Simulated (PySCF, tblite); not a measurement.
# C₄H₉GeNO: geometry, infrared bands and NMR shifts

Wanted: the infrared bands and NMR shifts of C₄H₉GeNO (`C=[C](C)[GeH2][NH]C=O`), by calculation.

The runs use tblite 0.8.0 and PySCF 2.14.0, with density-fitted response routines of our own; the level of theory stands in each step. All values are computed, except where a source is named. Atoms count from 0, in the outputs and in this text.

### Step 1. The molecule as given

16 atoms, charge 0, multiplicity 1; geometry from: force field or distance geometry start.

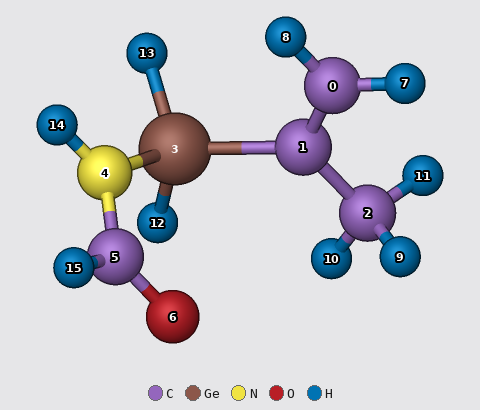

The starting geometry (carbon purple, germanium brown, nitrogen yellow, oxygen red, hydrogen blue), atoms numbered.

### Step 2. Relaxing the molecule with GFN2-xTB

The job: settings as JSON, then the geometry in Å.

```
{"job": {"kind": "relax", "xc": "GFN2-xTB", "basis": "xTB"}, "charge": 0, "multiplicity": 1}
C     -0.581800     0.683500     1.586900
C     -0.904300     0.183100     0.380900
C     -1.998100     0.771000    -0.422700
Ge     0.096700    -1.316500    -0.300700
N      1.894700    -0.848200    -0.453000
C      2.311700     0.224200    -1.308300
O      1.480400     0.888400    -1.979800
H     -1.130600     1.539200     1.993700
H      0.218600     0.256400     2.180200
H     -1.786300     1.838600    -0.640900
H     -2.124100     0.230700    -1.389400
H     -2.968300     0.706300     0.134600
H     -0.459600    -1.738000    -1.669700
H     -0.027100    -2.515400     0.688800
H      2.605700    -1.369200     0.087800
H      3.364700     0.474900    -1.360000
```

Launch:

```console
$ OMP_NUM_THREADS=1 python probes_run.py task.json out
```

One launch serves the whole session: the jobs run in the order shown.

Log:

```text
step      E/eV     max force
  0    -599.13504    3.843
  1    -599.35174    3.809
  2    -599.45789    0.993
  3    -599.49463    0.698
  4    -599.54110    0.830
  5    -599.56668    0.554
  6    -599.59729    0.477
  7    -599.61238    0.388
  8    -599.62748    0.419
  9    -599.63584    0.297
 10    -599.64182    0.276
 11    -599.64705    0.327
 12    -599.65453    0.383
 13    -599.66118    0.262
 14    -599.66454    0.164
 15    -599.66635    0.096
 16    -599.66784    0.153
 17    -599.66929    0.178
 18    -599.67102    0.151
 19    -599.67265    0.100
 20    -599.67401    0.103
 21    -599.67518    0.095
 22    -599.67638    0.143
 23    -599.67762    0.148
 24    -599.67868    0.095
 25    -599.67937    0.072
 26    -599.67980    0.048
 27    -599.68012    0.052
 28    -599.68040    0.045
 29    -599.68065    0.044
 30    -599.68088    0.040
 31    -599.68111    0.055
 32    -599.68135    0.054
 33    -599.68157    0.042
 34    -599.68172    0.032
 35    -599.68185    0.030
 36    -599.68197    0.035
 37    -599.68211    0.030
 38    -599.68223    0.025
 39    -599.68234    0.033
 40    -599.68248    0.047
 41    -599.68270    0.058
 42    -599.68303    0.063
 43    -599.68344    0.056
 44    -599.68381    0.047
 45    -599.68412    0.045
 46    -599.68440    0.040
 47    -599.68470    0.050
 48    -599.68497    0.055
 49    -599.68517    0.042
 50    -599.68534    0.032
 51    -599.68551    0.032
 52    -599.68569    0.037
 53    -599.68589    0.045
 54    -599.68609    0.037
 55    -599.68631    0.041
 56    -599.68656    0.037
 57    -599.68680    0.032
 58    -599.68698    0.033
 59    -599.68715    0.033
 60    -599.68733    0.039
 61    -599.68759    0.041
 62    -599.68790    0.050
 63    -599.68820    0.043
 64    -599.68842    0.032
 65    -599.68857    0.029
 66    -599.68872    0.029
 67    -599.68886    0.032
 68    -599.68900    0.039
 69    -599.68914    0.034
 70    -599.68928    0.033
 71    -599.68946    0.037
 72    -599.68970    0.045
 73    -599.69003    0.053
 74    -599.69042    0.057
 75    -599.69083    0.051
 76    -599.69120    0.058
 77    -599.69152    0.051
 78    -599.69183    0.054
 79    -599.69213    0.044
 80    -599.69249    0.047
 81    -599.69291    0.058
 82    -599.69345    0.065
 83    -599.69402    0.081
 84    -599.69460    0.072
 85    -599.69516    0.062
 86    -599.69570    0.063
 87    -599.69626    0.096
 88    -599.69701    0.089
 89    -599.69805    0.075
 90    -599.69911    0.080
 91    -599.70000    0.071
 92    -599.70070    0.105
 93    -599.70138    0.084
 94    -599.70221    0.068
 95    -599.70371    0.084
 96    -599.70467    0.129
 97    -599.70579    0.094
 98    -599.70640    0.057
 99    -599.70645    0.064
100    -599.70689    0.119
101    -599.70716    0.048
102    -599.70741    0.030
103    -599.70771    0.049
104    -599.70792    0.051
105    -599.70818    0.042
106    -599.70842    0.046
107    -599.70860    0.027
108    -599.70877    0.028
109    -599.70898    0.038
110    -599.70929    0.052
111    -599.70984    0.088
112    -599.71074    0.117
113    -599.71231    0.132
114    -599.71491    0.114
115    -599.71825    0.100
116    -599.69627    0.703
117    -599.72054    0.070
118    -599.72152    0.062
119    -599.72119    0.250
120    -599.72356    0.059
121    -599.72422    0.060
122    -599.72462    0.207
123    -599.72606    0.076
124    -599.72703    0.053
125    -599.73140    0.111
126    -599.73283    0.101
127    -599.73444    0.106
128    -599.73589    0.074
129    -599.73498    0.234
130    -599.73741    0.079
131    -599.73798    0.049
132    -599.73885    0.049
133    -599.73929    0.063
134    -599.73973    0.048
135    -599.74029    0.048
136    -599.74097    0.047
137    -599.74148    0.053
138    -599.74202    0.062
139    -599.74261    0.086
140    -599.74340    0.092
141    -599.74435    0.080
142    -599.74533    0.085
143    -599.74623    0.084
144    -599.74705    0.125
145    -599.74814    0.105
146    -599.74965    0.068
147    -599.75116    0.117
148    -599.75214    0.120
149    -599.75334    0.094
150    -599.75407    0.061
151    -599.75474    0.088
152    -599.75536    0.058
153    -599.75598    0.056
154    -599.75619    0.048
155    -599.75639    0.043
156    -599.75656    0.036
157    -599.75672    0.030
158    -599.75695    0.039
159    -599.75713    0.028
160    -599.75723    0.021
161    -599.75728    0.018
162    -599.75732    0.014
163    -599.75736    0.012
164    -599.75738    0.011
165    -599.75740    0.013
166    -599.75742    0.014
167    -599.75744    0.011
168    -599.75746    0.009
```

The steps of the relaxation: (not every step is listed)

| step | energy from step 0 (eV) | largest force (eV/Å) |
| --- | --- | --- |
| 0 | 0.0000 | 3.8432 |
| 1 | -0.2167 | 3.8089 |
| 2 | -0.3229 | 0.9934 |
| 3 | -0.3596 | 0.6975 |
| 4 | -0.4061 | 0.8302 |
| 5 | -0.4316 | 0.5535 |
| 6 | -0.4623 | 0.4770 |
| 7 | -0.4773 | 0.3877 |
| 8 | -0.4924 | 0.4186 |
| 23 | -0.5426 | 0.1483 |
| 38 | -0.5472 | 0.0250 |
| 53 | -0.5508 | 0.0455 |
| 68 | -0.5540 | 0.0389 |
| 83 | -0.5590 | 0.0807 |
| 98 | -0.5714 | 0.0569 |
| 113 | -0.5773 | 0.1315 |
| 128 | -0.6009 | 0.0737 |
| 143 | -0.6112 | 0.0842 |
| 158 | -0.6219 | 0.0390 |
| 163 | -0.6223 | 0.0116 |
| 164 | -0.6223 | 0.0114 |
| 165 | -0.6224 | 0.0133 |
| 166 | -0.6224 | 0.0136 |
| 167 | -0.6224 | 0.0114 |
| 168 | -0.6224 | 0.0093 |

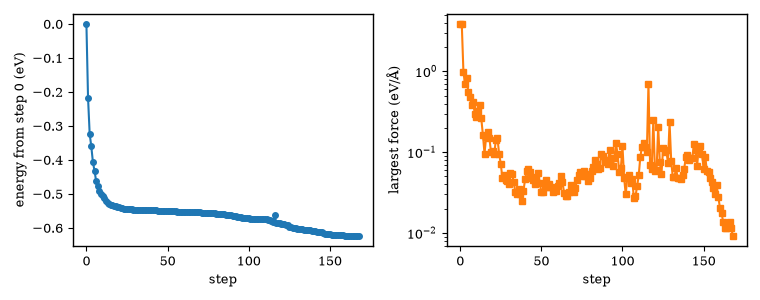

Energy and force, step by step.

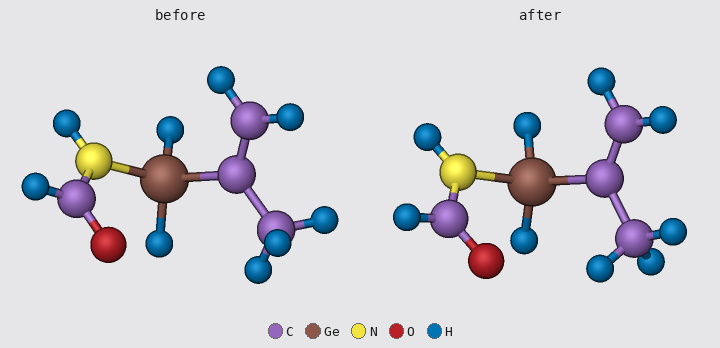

Before and after, at one scale.

Distances of close pairs at the start and the end, largest changes first:

| bond | before (Å) | after (Å) | change (Å) |
| --- | --- | --- | --- |
| N4–C5 | 1.434 | 1.332 | -0.102 |
| Ge3–H13 | 1.559 | 1.514 | -0.046 |
| C5–O6 | 1.258 | 1.213 | -0.045 |
| C1–Ge3 | 1.928 | 1.971 | +0.044 |
| Ge3–H12 | 1.537 | 1.501 | -0.036 |
| C2–H11 | 1.121 | 1.090 | -0.030 |
| N4–H14 | 1.034 | 1.007 | -0.027 |
| C2–H10 | 1.115 | 1.088 | -0.026 |

The end geometry stands in the next job.

### Step 3. Vibrational analysis with GFN2-xTB

The job: settings as JSON, then the geometry in Å.

```
{"job": {"kind": "ir", "xc": "GFN2-xTB", "basis": "xTB"}, "charge": 0, "multiplicity": 1}
C     -0.733161     0.634231     1.751655
C     -0.889972     0.255708     0.492439
C     -1.776416     0.962903    -0.476259
Ge     0.108062    -1.306333    -0.178746
N      1.902200    -0.867053    -0.518991
C      2.010215     0.027885    -1.499237
O      1.020486     0.450248    -2.058726
H     -1.243437     1.493868     2.160132
H     -0.086173     0.097278     2.429475
H     -2.259059     1.824341    -0.019651
H     -1.186004     1.287460    -1.330977
H     -2.541019     0.279616    -0.846742
H     -0.405591    -1.926585    -1.445156
H      0.316399    -2.360198     0.887902
H      2.728090    -1.200233    -0.048500
H      3.027781     0.355807    -1.770024
```

Log:

```text
mode    cm-1     km/mol
  1      36.0      1.23
  2      98.2      5.56
  3     103.8      1.88
  4     145.9     18.33
  5     150.4      9.25
  6     230.3      1.16
  7     278.6     35.52
  8     313.0      8.33
  9     393.6     32.48
 10     449.3     69.21
 11     483.2     60.91
 12     527.1     15.19
 13     539.2     41.29
 14     620.9     17.14
 15     672.0     55.93
 16     702.9    120.19
 17     765.9    109.49
 18     787.4    199.60
 19     896.4     33.91
 20     936.1      5.53
 21     952.1      3.67
 22    1009.1      9.11
 23    1037.8      2.63
 24    1124.4      2.26
 25    1183.0      4.49
 26    1308.5     79.36
 27    1369.4    158.39
 28    1389.6      9.18
 29    1407.9      3.26
 30    1460.0      8.50
 31    1470.7      9.21
 32    1683.5      1.91
 33    1709.0    388.18
 34    1904.8    348.21
 35    2002.6    434.43
 36    2802.7    188.86
 37    2992.1     21.58
 38    3025.4     25.51
 39    3029.4     16.09
 40    3057.3     24.41
 41    3080.9     56.68
 42    3449.6      1.32
```

Which atoms move in the most intense modes:

| cm⁻¹ | km/mol | atoms |
| --- | --- | --- |
| 703 | 120.2 | H13 35 %, H12 24 %, H8 17 %, H7 13 % |
| 766 | 109.5 | N4 28 %, C5 19 %, H13 18 %, O6 16 % |
| 787 | 199.6 | H13 49 %, H12 43 % |
| 1369 | 158.4 | H15 32 %, C5 32 %, N4 21 %, O6 11 % |
| 1709 | 388.2 | C5 62 %, O6 34 % |
| 1905 | 348.2 | H13 84 %, H12 15 % |
| 2003 | 434.4 | H12 83 %, H13 15 % |
| 2803 | 188.9 | H15 94 % |

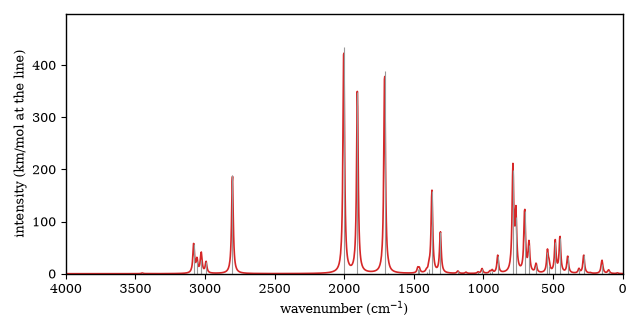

The infrared spectrum from these modes, unscaled. Lines are broadened to a width of 14 cm⁻¹ (Lorentzian).

### Step 4. NMR shieldings: PBE0/pcSseg-1

The job, as its differences from that of step 3:

```diff
@@ -1,2 +1,2 @@
-{"job": {"kind": "ir", "xc": "GFN2-xTB", "basis": "xTB"}, "charge": 0, "multiplicity": 1}
+{"job": {"kind": "nmr", "xc": "PBE0", "basis": "pcSseg-1"}, "charge": 0, "multiplicity": 1}
 C     -0.733161     0.634231     1.751655
```

With the program's defaults for keys left out, this is: GIAO PBE0/pcSseg-1 NMR shielding, non-relativistic, gas phase.

Log:

```text
coarse grid: 60688 points
cycle   1  E = -2363.7857963551  dE =  2.698e-01  |g| = 1.190e+00  |ddm| = 3.694e+00
cycle   2  E = -2363.2558604127  dE =  5.299e-01  |g| = 1.972e+00  |ddm| = 2.248e+00
cycle   3  E = -2363.9258578765  dE = -6.700e-01  |g| = 4.995e-01  |ddm| = 1.879e+00
cycle   4  E = -2363.9697671609  dE = -4.391e-02  |g| = 1.049e-01  |ddm| = 3.604e-01
cycle   5  E = -2363.9712732812  dE = -1.506e-03  |g| = 4.229e-02  |ddm| = 8.463e-02
cycle   6  E = -2363.9716194709  dE = -3.462e-04  |g| = 9.596e-03  |ddm| = 3.188e-02
cycle   7  E = -2363.9716370951  dE = -1.762e-05  |g| = 2.418e-03  |ddm| = 9.382e-03
cycle   8  E = -2363.9716382368  dE = -1.142e-06  |g| = 1.005e-03  |ddm| = 2.309e-03
final grid: 128424 points
cycle   9  E = -2363.9716624111  dE =  5.171e-07  |g| = 1.869e-03  |ddm| = 3.126e-03
cycle  10  E = -2363.9716602434  dE =  2.168e-06  |g| = 3.553e-03  |ddm| = 4.098e-03
cycle  11  E = -2363.9716632417  dE = -2.998e-06  |g| = 2.358e-04  |ddm| = 2.715e-03
cycle  12  E = -2363.9716632526  dE = -1.097e-08  |g| = 3.509e-05  |ddm| = 1.763e-04
cycle  13  E = -2363.9716632529  dE = -2.447e-10  |g| = 8.569e-06  |ddm| = 3.145e-05
converged SCF energy = -2363.9716632529

GIAO shielding tensors (ppm)
atom      isotropic    diamagn.    paramagn.     s11        s22        s33       span
  0 C       54.820     254.297    -199.477    -58.119     76.440    146.140    204.259
  1 C       29.838     265.087    -235.248    -81.547      9.962    161.100    242.647
  2 C      158.094     246.362     -88.267    142.967    145.060    186.255     43.288
  3 Ge    1455.698    2756.039   -1300.341   1369.108   1437.892   1560.095    190.987
  4 N      130.801     333.442    -202.641     19.005    147.942    225.457    206.453
  5 C       17.523     246.035    -228.512    -68.317     20.955     99.930    168.247
  6 O      -90.907     404.215    -495.122   -342.775   -202.901    272.956    615.730
  7 H       25.645      31.407      -5.762     22.530     24.904     29.501      6.971
  8 H       26.169      32.870      -6.702     22.432     24.042     32.033      9.601
  9 H       29.758      29.909      -0.151     26.028     27.934     35.313      9.286
 10 H       28.397      29.971      -1.574     22.838     29.368     32.984     10.146
 11 H       29.553      29.089       0.465     25.467     28.367     34.826      9.358
 12 H       26.531      29.421      -2.890     20.905     21.259     37.428     16.522
 13 H       27.242      30.130      -2.888     20.939     22.440     38.348     17.409
 14 H       26.875      33.810      -6.934     22.180     25.707     32.739     10.559
 15 H       23.279      26.293      -3.014     19.762     22.215     27.860      8.098
```

Wall time 60 s (1 thread of Arm Neoverse N1, shared host); peak memory 0.81 GiB.

Shifts follow as δ = σ(reference) − σ, with reference shieldings (ppm) from runs at the same level and on the same kind of geometry: 1H TMS 31.72, 13C TMS 186.9, 15N NH3 267.7, 17O H2O 336.1, 73Ge GeMe4 1331. The references are single molecules in the gas phase, so shifts against H2O, NH3, PH3, H3PO4 or CFCl3 are not on the usual liquid scales and can be off by tens of ppm. Atoms listed in one row are averaged.

| atoms | environment | σ (ppm) | δ (ppm) |
| --- | --- | --- | --- |
| C5 | amide carbonyl carbon | 17.5 | 169.4 |
| C1 | fully substituted alkene carbon | 29.8 | 157.1 |
| C0 | terminal =CH2 carbon | 54.8 | 132.1 |
| C2 | allylic methyl carbon | 158.1 | 28.8 |
| H15 | hydrogen on an amide carbonyl carbon | 23.28 | 8.44 |
| H7 | hydrogen on a terminal =CH2 carbon | 25.64 | 6.07 |
| H8 | hydrogen on a terminal =CH2 carbon | 26.17 | 5.55 |
| H14 | hydrogen on an amide-type nitrogen | 26.88 | 4.84 |
| H12, H13 | hydrogen on a germanium bonded to C, N | 26.89 | 4.83 |
| H9, H10, H11 | hydrogen on an allylic methyl carbon | 29.24 | 2.48 |
| Ge3 | germanium bonded to C, N, 2 H | 1456 | -125 |
| N4 | amide-type nitrogen | 130.8 | 136.9 |
| O6 | amide-type carbonyl oxygen | -90.9 | 427.0 |

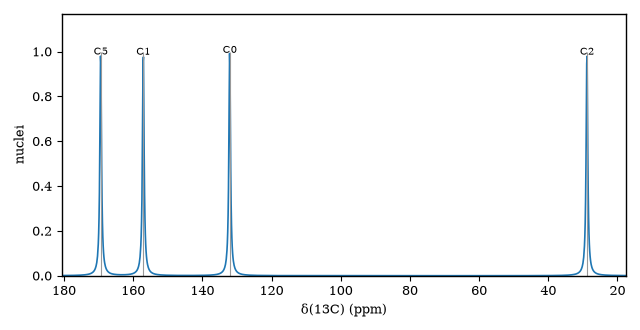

13C lines at the computed shifts, without couplings. Lines are broadened to a width of 0.56 ppm (Lorentzian).

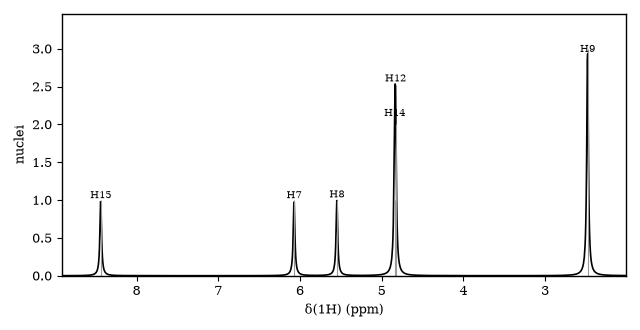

1H lines at the computed shifts, without couplings. Lines are broadened to a width of 0.02 ppm (Lorentzian).

Charges from the same density, by scheme (e):

| atoms | Mulliken | IAO | Hirshfeld | ESP fit |
| --- | --- | --- | --- | --- |
| C0 | -0.07 | -0.31 | -0.11 | -0.63 |
| C1 | -0.67 | -0.19 | -0.06 | 0.28 |
| C2 | -0.16 | -0.42 | -0.12 | -0.44 |
| Ge3 | 0.74 | 0.74 | 0.38 | 0.25 |
| N4 | -0.68 | -0.56 | -0.21 | -0.48 |
| C5 | 0.43 | 0.31 | 0.13 | 0.42 |
| O6 | -0.47 | -0.50 | -0.26 | -0.50 |

Hirshfeld charges:

C0 -0.11; C1 -0.06; C2 -0.12; Ge3 0.38; N4 -0.21; C5 0.13; O6 -0.26; H7 0.05; H8 0.04; H9 0.04; H10 0.04; H11 0.04; H12 -0.06; H13 -0.08; H14 0.13; H15 0.05

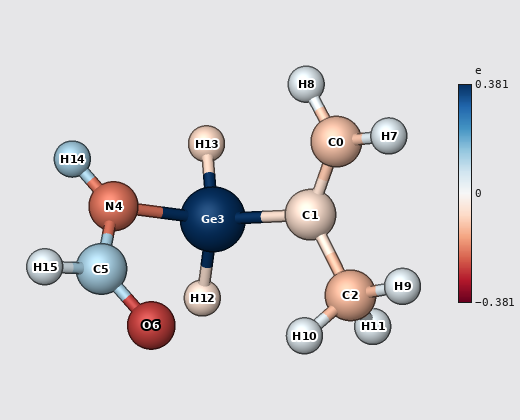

Hirshfeld charges, as colours on the atoms.

Mayer bond orders: C0–C1 1.96, C1–C2 1.05, C1–Ge3 0.84, Ge3–N4 0.69, N4–C5 1.22, C5–O6 1.78.

### Step 5. Outcome

| quantity | value |
| --- | --- |
| strongest single infrared mode (GFN2-xTB) | 2003 cm⁻¹, 434 km/mol |
| zero-point energy (GFN2-xTB) | 73.7 kcal/mol |
| 13C shifts against TMS (PBE0/pcSseg-1) | 169.4, 157.1, 132.1, 28.8 ppm |
| 1H shifts against TMS (PBE0/pcSseg-1, means over atoms taken as alike) | 8.44, 6.07, 5.55, 4.84, 4.83, 2.48 ppm |
| 73Ge shifts against GeMe4 (PBE0/pcSseg-1) | -125 ppm |
| 15N shifts against NH3 (PBE0/pcSseg-1) | 136.9 ppm |
| 17O shifts against H2O (PBE0/pcSseg-1) | 427.0 ppm |

What this shows: Over 168 steps the energy fell by 0.622 eV; of the close pairs, N4–C5 changed most, 1.434 to 1.332 Å. All 42 modes are real, so the xTB geometry is a minimum. The strongest single mode, at 2003 cm⁻¹, moves mainly H12. GFN2-xTB is a fitted tight-binding method: band positions and strengths are rough. Its intensities can rank the bands wrongly. C5 (amide carbonyl carbon) lies farthest downfield among carbon, at 169.4 ppm; it is a carbonyl in resonance with an O or N lone pair, the region of acids, esters and amides. At PBE0/pcSseg-1: The widest tensor belongs to O6: span 616 ppm, with a paramagnetic part of -495 ppm. Spin-orbit coupling is left out, which matters for shieldings and couplings at and beside the heavy atoms.
